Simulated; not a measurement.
# Barriers and T(E) in SiC/NbC, part 2 of 5

Is SiC/NbC a contact for electrons or for holes? The semiconductor is SiC zinc blende(111), undoped, with its far face capped by hydrogen, and the metal is NbC rock salt(111), with SiC wurtzite(0001) between them (whole bilayers). After relaxation the nearest pair at the metal is C–Si at 1.86 Å, along the normal. The common net has a side of 3.097 Å, which strains the semiconductor by +0.0 %, the layer between by +0.2 % and the metal by -2.7 %, against typed lattice constants near PBE's. The first steps treat the bulk crystals alone.

PBE DFT, plane waves, PAW files (the session's first sound run).

So far. Step 2 (Layer spacing of the electrode, electrode SiC zinc …): Little changed from the start: no atom moved by 0.005 Å and no cell edge by 0.1 %.

### Step 4. Relaxation

System of this step: SiC/NbC. The cell holds 20 atoms: 10 C, 7 Si, 2 Nb and 1 H. Cell: a = 3.097 Å, b = 3.097 Å, c = 39.039 Å, α = 90.0°, β = 90.0°, γ = 120.0°. Vacuum lies along c.

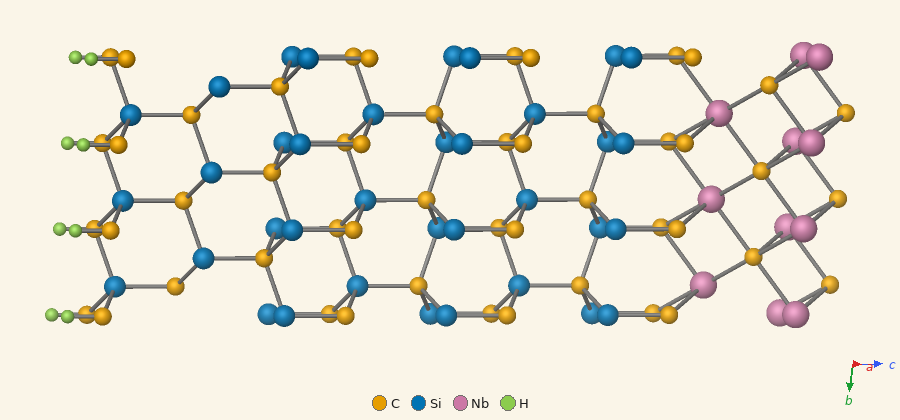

The cell of this step (carbon orange, silicon blue, niobium pink, hydrogen green). 1×3×1 cells are drawn. Some periodic images of atoms are drawn too.

The bonds at the contact set its dipole, and with it the barrier heights, so the interface is relaxed first in a short slab. The dipole correction removes the field between the unlike outer faces.

The input, input.yaml:

```yaml
crystal:
  lattice:
    - [3.097, 0.0, 0.0]
    - [-1.5485, 2.6820806755, 0.0]
    - [0.0, 0.0, 39.038805763]
  atoms:
    - { symbol: C, position: [0.0, 0.0, 0.2049243014] }
    - { symbol: Si, position: [0.33333333, 0.66666667, 0.2211188745] }
    - { symbol: C, position: [0.33333333, 0.66666667, 0.2697025936] }
    - { symbol: Si, position: [0.66666667, 0.33333333, 0.2858971667] }
    - { symbol: C, position: [0.66666667, 0.33333333, 0.3344808858] }
    - { symbol: Si, position: [0.0, 0.0, 0.3506754589] }
    - { symbol: C, position: [0.0, 0.0, 0.3998572912] }
    - { symbol: Si, position: [0.33333333, 0.66666667, 0.4158060656] }
    - { symbol: C, position: [0.33333333, 0.66666667, 0.4646897073] }
    - { symbol: Si, position: [0.0, 0.0, 0.4806384816] }
    - { symbol: C, position: [0.0, 0.0, 0.5295221233] }
    - { symbol: Si, position: [0.33333333, 0.66666667, 0.5454708977] }
    - { symbol: C, position: [0.33333333, 0.66666667, 0.5943545394] }
    - { symbol: Si, position: [0.0, 0.0, 0.6103033137] }
    - { symbol: C, position: [0.0, 0.0, 0.659485146] }
    - { symbol: Nb, position: [0.33333333, 0.66666667, 0.6933827842] }
    - { symbol: C, position: [0.66666667, 0.33333333, 0.7272804223] }
    - { symbol: Nb, position: [0.0, 0.0, 0.7611780604] }
    - { symbol: C, position: [0.33333333, 0.66666667, 0.7950756986] }
    - { symbol: H, position: [0.0, 0.0, 0.17674721] }
kpoints:
  mp_grid: { grid: [8, 8, 1] }
scf:
  occupations: { method: fermi_dirac, width: 0.1 }
  max_iter: 150
hamiltonian:
  xc: pbe
efield:
  axis: 3
  dipole_correction: true
relax:
  f_tol: 0.04
  max_steps: 60
output:
  forces: true
```

The run is started by

```sh
> dft run input.yaml --threads 4 --pin off --max-ram 16384MiB --backend cpu --events-out ev --progress --plain --runs-dir out
```

Numbers of over 12 decimals in the logs are rounded to 6 here.

The program printed:

```text
[...]
Crystal: 20 atoms, lattice volume = 324.272 Å³
Basis set: ecut = 420 eV, 6311 PW (Γ), exchange–correlation on 48×48×540 points (8 copies of the dense FFT grid, shifted against one another)
Bands: 68, of which v1, the nominal top of the filled ones, is band 48 counted from 1 (47 counted from 0)
Symmetry: 6 space group operations
[...]
k-points: 10 of 64 (time reversal used)
[...]
SCF iter   1: F=—  HF=-16080.743786 eV  |F-HF|=—  |Δ(HF+E_count)|=         —  Δρ=4.80e-3  dr2=4.93e-1  ethr=1.77e-3  p=-0.193 e·Å  D=-1.07e-1 V/Å  ΔV_dip=4.20 eV  dr2_dipole=8.31e-4  V_vac-E_F(+/−)=6.59/2.40 eV  ⟨swp⟩=10.2  Hψ=4126  notcnv=0  defer=27
efield: sawtooth ramp at fractional position 0.9359 (placed from the atoms, in the widest stretch of the axis that holds none; the zero of the levels goes with the place), width 0.1000; the density the first Hamiltonian is built on has a dipole p = -0.193 e·Å; the dipole correction subtracts the counter field D = -1.07e-1 V/Å, which shifts the + side's vacuum level by +4.20 eV against the − side's; the planar-averaged density in the ramp window peaks in size at 1.2e-4 e/Å³
[...]
SCF iter   2: F=—  HF=-16081.438736 eV  |F-HF|=—  |Δ(HF+E_count)|=   6.95e-1  Δρ=1.82e-2  dr2=3.35e1  ethr=5.19e-4  p=-0.014 e·Å  D=-7.63e-3 V/Å  ΔV_dip=0.30 eV  dr2_dipole=4.50e1  V_vac-E_F(+/−)=6.42/6.12 eV  ⟨swp⟩=4.5  Hψ=1476  notcnv=0  defer=86  recentre
[...]
SCF iter  12: F=-16080.699111 eV  HF=-16080.699112 eV  |F-HF|=5.51e-7  |Δ(HF+E_count)|=   2.01e-6  Δρ=4.07e-5  dr2=6.23e-6  ethr=4.21e-8  p=-0.161 e·Å  D=-8.96e-2 V/Å  ΔV_dip=3.50 eV  dr2_dipole=1.02e-9  V_vac-E_F(+/−)=6.56/3.07 eV  ⟨swp⟩=4.7  Hψ=2170  notcnv=0
SCF 1 converged in 12 iterations: F = -16080.699111 eV  dr2 = 6.23e-6
[...]
relax step   1: F+E_penalty+E_count = -16080.69911114 eV  Δ(F+E_penalty+E_count) = +0.000e0 eV  max|allowed force component| = 2.288e0 eV/Å  Δτ_max = 0.0000 Å  (12 SCF iters, dr2 threshold 4.00e-5 eV, accepted)
[...]
SCF iter   1: F=—  HF=-16081.175640 eV  |F-HF|=—  |Δ(HF+E_count)|=         —  Δρ=1.14e-2  dr2=2.54e0  ethr=2.66e-3  p=-0.161 e·Å  D=-8.96e-2 V/Å  ΔV_dip=3.50 eV  dr2_dipole=3.87e-1  V_vac-E_F(+/−)=6.90/3.40 eV  ⟨swp⟩=1.0  Hψ=2311  notcnv=0  defer=77
efield: sawtooth ramp at fractional position 0.9359 (handed on by an earlier solve), width 0.1000; the density the first Hamiltonian is built on has a dipole p = -0.161 e·Å; the dipole correction subtracts the counter field D = -8.96e-2 V/Å, which shifts the + side's vacuum level by +3.50 eV against the − side's; the planar-averaged density in the ramp window peaks in size at 3.1e-6 e/Å³
[...]
SCF iter   2: F=—  HF=-16081.102205 eV  |F-HF|=—  |Δ(HF+E_count)|=   7.34e-2  Δρ=5.11e-3  dr2=4.22e-1  ethr=2.66e-3  p=-0.174 e·Å  D=-9.69e-2 V/Å  ΔV_dip=3.78 eV  dr2_dipole=4.63e-2  V_vac-E_F(+/−)=6.74/2.96 eV  ⟨swp⟩=3.2  Hψ=1394  notcnv=0  defer=81
[...]
SCF iter  12: F=-16081.037993 eV  HF=-16081.038016 eV  |F-HF|=2.33e-5  |Δ(HF+E_count)|=   1.04e-5  Δρ=4.27e-5  dr2=2.22e-5  ethr=1.05e-7  p=-0.164 e·Å  D=-9.15e-2 V/Å  ΔV_dip=3.57 eV  dr2_dipole=5.26e-6  V_vac-E_F(+/−)=6.80/3.23 eV  ⟨swp⟩=3.5  Hψ=2548  notcnv=0
SCF 2 converged in 12 iterations: F = -16081.037993 eV  dr2 = 2.22e-5
relax step   2: F+E_penalty+E_count = -16081.03799311 eV  Δ(F+E_penalty+E_count) = -3.389e-1 eV  max|allowed force component| = 5.753e-1 eV/Å  Δτ_max = 0.1946 Å  (12 SCF iters, dr2 threshold 1.00e-4 eV, accepted)
[...]
SCF iter  13: F=-16081.068953 eV  HF=-16081.068962 eV  |F-HF|=9.05e-6  |Δ(HF+E_count)|=   1.28e-6  Δρ=2.64e-5  dr2=8.50e-6  ethr=2.18e-8  p=-0.165 e·Å  D=-9.23e-2 V/Å  ΔV_dip=3.60 eV  dr2_dipole=2.65e-6  V_vac-E_F(+/−)=6.87/3.27 eV  ⟨swp⟩=3.6  Hψ=2515  notcnv=0
SCF 3 converged in 13 iterations: F = -16081.068953 eV  dr2 = 8.50e-6
relax step   3: F+E_penalty+E_count = -16081.06895291 eV  Δ(F+E_penalty+E_count) = -3.096e-2 eV  max|allowed force component| = 2.770e-1 eV/Å  Δτ_max = 0.0918 Å  (13 SCF iters, dr2 threshold 2.07e-5 eV, accepted)
[...]
relax step   4: F+E_penalty+E_count = -16081.06831808 eV  Δ(F+E_penalty+E_count) = +6.348e-4 eV  max|allowed force component| = 3.359e-1 eV/Å  Δτ_max = 0.0199 Å  (11 SCF iters, dr2 threshold 4.85e-6 eV, rejected (line search))
SCF iter   1: F=—  HF=-16081.072678 eV  |F-HF|=—  |Δ(HF+E_count)|=         —  Δρ=1.07e-3  dr2=1.54e-2  ethr=2.11e-4  p=-0.152 e·Å  D=-8.47e-2 V/Å  ΔV_dip=3.31 eV  dr2_dipole=6.28e-3  V_vac-E_F(+/−)=6.86/3.55 eV  ⟨swp⟩=2.2  Hψ=986  notcnv=0  defer=86
[...]
SCF iter  10: F=-16081.071190 eV  HF=-16081.071190 eV  |F-HF|=6.06e-9  |Δ(HF+E_count)|=   6.32e-8  Δρ=2.29e-6  dr2=4.51e-8  ethr=1.05e-10  p=-0.160 e·Å  D=-8.92e-2 V/Å  ΔV_dip=3.48 eV  dr2_dipole=1.09e-10  V_vac-E_F(+/−)=6.87/3.38 eV  ⟨swp⟩=4.5  Hψ=1860  notcnv=0
SCF 5 converged in 10 iterations: F = -16081.071190 eV  dr2 = 4.51e-8
relax step   5: F+E_penalty+E_count = -16081.07119036 eV  Δ(F+E_penalty+E_count) = -2.237e-3 eV  max|allowed force component| = 1.831e-2 eV/Å  Δτ_max = 0.0097 Å  (10 SCF iters, accepted)
SCF converged after 10 iterations
Free energy (F): -16081.071190 eV
[...]
Internal energy: -16080.963690 eV  (E = F + TS)
E sigma→0 (E₀):  -16081.017440 eV
Entropy (-TS):   -0.107500 eV (-5.375 meV/atom)
Fermi energy:    5.186963 eV
Dipole field:    D = -0.089202 V/Å  (p = -0.159853 e·Å, saw-weighted, corrected)
Work function:   Φ+ = 6.8660 eV   Φ− = 3.3836 eV
Levels:          The Fermi level and band energies are counted from a zero that moves with the ramp; work functions are not
[...]
--- Forces (eV/Å), atoms counted from 1 ---
  atom   1  C      0.00000000    -0.00000000     0.00589592
  atom   2  Si     0.00000000     0.00000000     0.00436906
  atom   3  C      0.00000000    -0.00000000     0.00525162
  atom   4  Si    -0.00000000     0.00000000     0.00302465
  atom   5  C      0.00000000    -0.00000000     0.00514584
  atom   6  Si     0.00000000     0.00000000     0.00419310
  atom   7  C      0.00000000    -0.00000000     0.00044761
  atom   8  Si     0.00000000     0.00000000     0.00342378
  atom   9  C     -0.00000000     0.00000000     0.00198885
  atom  10  Si     0.00000000    -0.00000000    -0.00377080
  atom  11  C      0.00000000    -0.00000000    -0.00018477
  atom  12  Si     0.00000000     0.00000000    -0.00948547
  atom  13  C      0.00000000     0.00000000    -0.00419853
  atom  14  Si     0.00000000    -0.00000000    -0.00417303
  atom  15  C      0.00000000     0.00000000    -0.01830558
  atom  16  Nb     0.00000000     0.00000000     0.01827097
  atom  17  C      0.00000000    -0.00000000    -0.00508601
  atom  18  Nb     0.00000000    -0.00000000     0.00039222
  atom  19  C      0.00000000    -0.00000000    -0.00407133
  atom  20  H      0.00000000     0.00000000    -0.00306599
  max |Σ_I F_I| component: 6.21e-5 eV/Å
--- Relaxed structure (5 steps of the walk, 4 accepted, 0 SCFs on fresh bases) ---
  F+E_penalty+E_count = -16081.07119036 eV   max|allowed force component| = 1.831e-2 eV/Å
  atoms:
    - { symbol: C, position: [-8.01807053869748e-17, 5.222953521445042e-17, 0.206561] }
    - { symbol: Si, position: [0.333333, 0.666667, 0.221837] }
    - { symbol: C, position: [0.333333, 0.666667, 0.270396] }
    - { symbol: Si, position: [0.666667, 0.333333, 0.286635] }
    - { symbol: C, position: [0.666667, 0.333333, 0.335226] }
    - { symbol: Si, position: [-8.18372722650775e-17, 5.175623039213538e-17, 0.351434] }
    - { symbol: C, position: [-8.293287021343295e-17, 5.144320240689095e-17, 0.400034] }
    - { symbol: Si, position: [0.333333, 0.666667, 0.416371] }
    - { symbol: C, position: [0.333333, 0.666667, 0.465107] }
    - { symbol: Si, position: [-8.177643976364079e-17, 5.17736111068315e-17, 0.481429] }
    - { symbol: C, position: [-8.206220472191428e-17, 5.1691963975896187e-17, 0.530161] }
    - { symbol: Si, position: [0.333333, 0.666667, 0.546554] }
    - { symbol: C, position: [0.333333, 0.666667, 0.595354] }
    - { symbol: Si, position: [-8.040298570368747e-17, 5.2166026552532193e-17, 0.611822] }
    - { symbol: C, position: [-8.308298098713104e-17, 5.1400313614404745e-17, 0.659583] }
    - { symbol: Nb, position: [0.333333, 0.666667, 0.691189] }
    - { symbol: C, position: [0.666667, 0.333333, 0.724251] }
    - { symbol: Nb, position: [-8.517336785016681e-17, 5.0803060224974864e-17, 0.760167] }
    - { symbol: C, position: [0.333333, 0.666667, 0.788248] }
    - { symbol: H, position: [-8.046579402987398e-17, 5.21480813164792e-17, 0.178233] }
```

Run time: 27 s. Hardware: 4 threads of Arm Neoverse V2, shared host; peak memory 0.84 GiB; 1.7 min of CPU time.

The steps of the relaxation:

| step | energy less that of the first step (eV) | largest force component (eV/Å) |
| --- | --- | --- |
| 1 | 0.0000 | 2.2877 |
| 2 | -0.3389 | 0.5753 |
| 3 | -0.3698 | 0.2770 |
| 4 | -0.3692 | 0.3359 |
| 5 | -0.3721 | 0.0183 |

Relaxation step 4 was tried and not accepted.

Forces are held to the 6 operations that the run works with; a distortion that breaks them can't arise in this run.

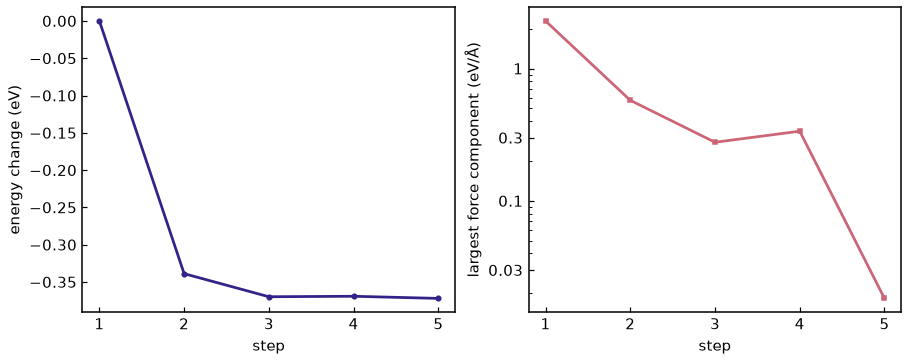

Energy and largest force along the relaxation.

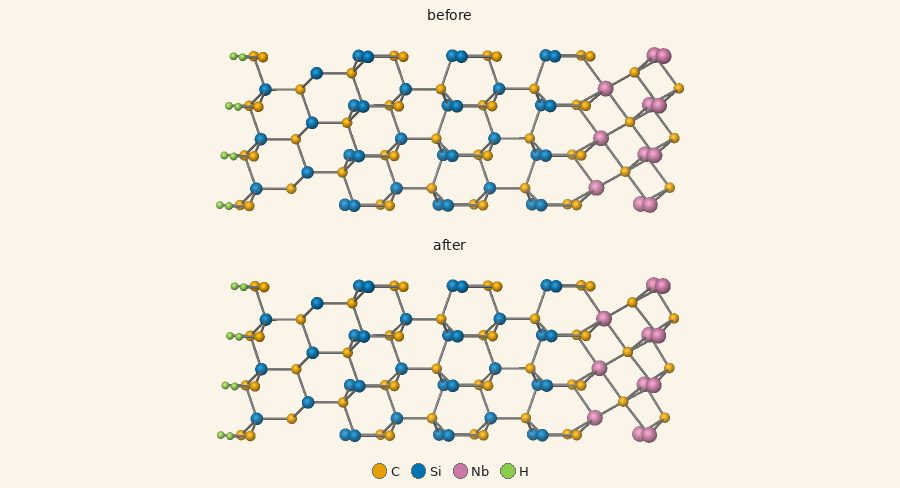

The structure before and after the relaxation, drawn at the same scale.

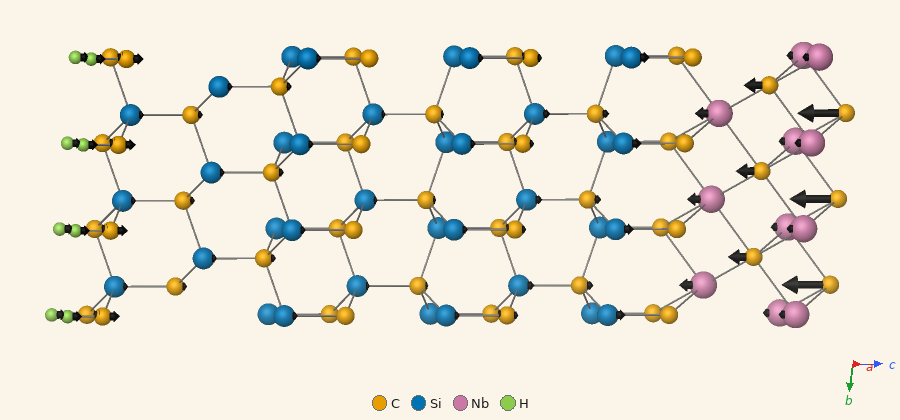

Displacements in the relaxation, exaggerated; the longest in the cell stands for 0.27 Å. 1×3×1 cells are drawn. Some periodic images of atoms are drawn too.

The atoms that moved most (Å):

| atom | dx | dy | dz | length |
| --- | --- | --- | --- | --- |
| C19 | 0.000 | 0.000 | -0.267 | 0.267 |
| C17 | 0.000 | 0.000 | -0.118 | 0.118 |
| Nb16 | 0.000 | 0.000 | -0.086 | 0.086 |
| C1 | 0.000 | 0.000 | 0.064 | 0.064 |
| Si14 | 0.000 | 0.000 | 0.059 | 0.059 |
| H20 | 0.000 | 0.000 | 0.058 | 0.058 |
| Si12 | 0.000 | 0.000 | 0.042 | 0.042 |
| Nb18 | 0.000 | 0.000 | -0.039 | 0.039 |

Numbers from this step:

```
free energy               : -16081.0712 eV
Fermi energy              : 5.187 eV
work function, upper face : 6.866 eV
work function, lower face : 3.384 eV
dipole moment             : -0.1599 e·Å
dipole field              : -0.08920 V/Å
```

The largest force component on a free atom ends at 0.018 eV/Å. The work functions of the outer faces are 3.38 and 6.87 eV.

[end of part 2 of 5]

[Logs are printed without paths, hosts, clocks, repeated set-up lines and the standing remarks that a program may print on its own settings, such as how far it seeks lower states.]

[Hosts, paths, dates, database ids (printed as entryN), source tags and the programs' standing remarks are cut or masked in the printed files.]
